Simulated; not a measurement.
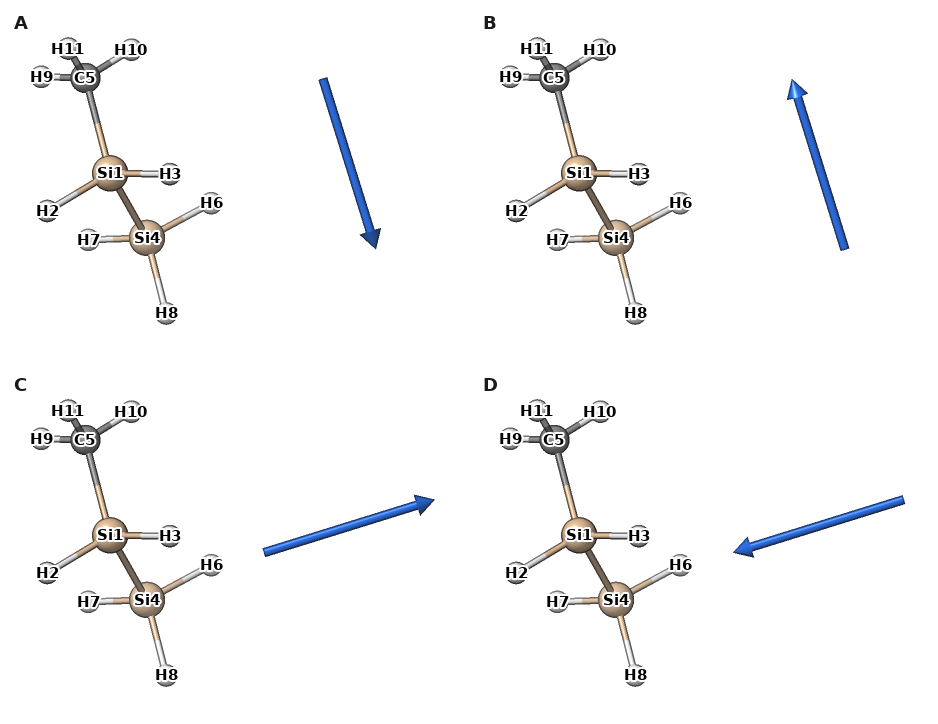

The same molecule four times, each with an arrow. Computed geometry: PBE0-D4/def2-TZVP optimisation. Level of theory: RKS PBE0-D4/def2-TZVP.

**Which arrow points along the dipole moment, from the negative to the positive end?**

B. The dipole moment is 0.94 D; it points from the side of H8 to the side of H11 (the outermost atoms at the two ends).

A run of the PBE0-D4/def2-TZVP vibrational analysis behind this (11 atoms in its input) took 80 s (wall time) on 4 threads of Arm Neoverse V1. The host was shared with other jobs. The program was a development build.
